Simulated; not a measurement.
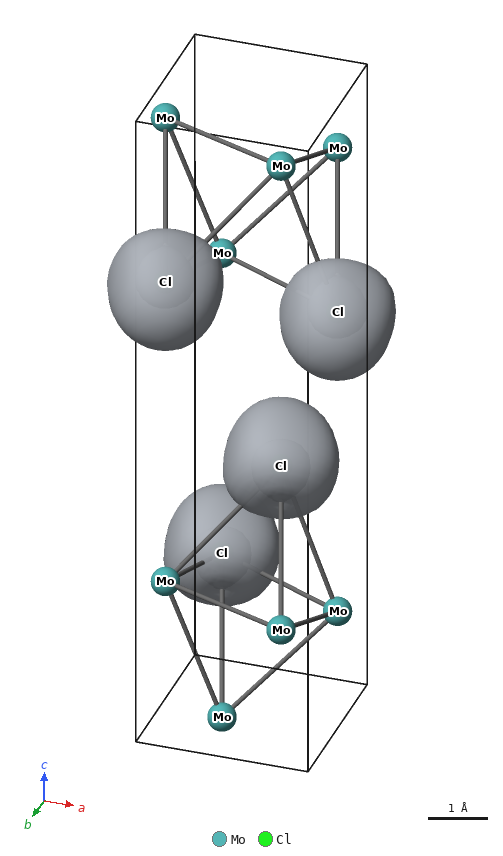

The picture shows: Mo₂Cl. Isosurface of the electron localisation function at 0.8 (grey), seen at an oblique angle. Core shells and regions of very low density are left out. Sticks mark near contacts.

Space group P4/nmm; a generated structure, not necessarily the stable one; changed on purpose from its base cell (volume × 1.03, shape and atoms relaxed); computed without spin polarisation.

Level of theory: DFT PBE, scalar-relativistic, plane waves, PAW.

### What do the ELF domains correspond to?

The ELF exceeds this value in two regions wrapped around Cl (the valence shell of each), counted in one cell of 6 atoms. Any copies at cell faces, edges or corners count once.

Values along some short contacts:
Mo–Mo (2.68 Å): the ELF is about 0.40 at the midpoint. Mo–Cl (2.80 Å): the ELF peaks at about 0.85 in the valence shell of Cl, 0.8 Å from its nucleus, and drops to about 0.10 between the two atoms.

Time and hardware: the PBE fixed-volume relaxation behind this (6 atoms in its input) needed 4.8 min on one thread of AMD EPYC (Zen 3), with a peak memory of 0.56 GiB. The host was shared, so the time is rough. The program was a development build.
